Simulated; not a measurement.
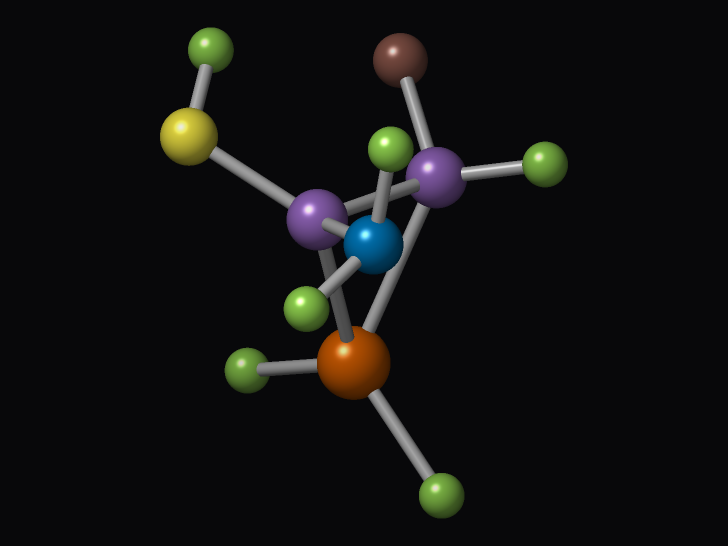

Every bond is drawn as one stick, whatever its order. Colours: nitrogen blue, carbon purple, oxygen yellow, silicon orange, fluorine brown, hydrogen green.

Computed geometry: PBE0-D4/def2-TZVP optimisation.

Description:

The molecule is C2H6FNOSi. Its SMILES string is `N[C@]1(O)[SiH2][C@H]1F`. Independent rings (smallest set): 1 of 3 members. Among its groups: alcohol, primary amine, C–F bond, Si–H bond. This geometry has C1 symmetry. Coordination, clear cases only: 1 N trigonal pyramidal; 1 O bent.

The PBE0-D4/def2-TZVP relaxation behind this (12 atoms in its input) took 60 s of wall time on 4 threads of Arm Neoverse V2. The host was shared, so the time is rough. The program was a development build.
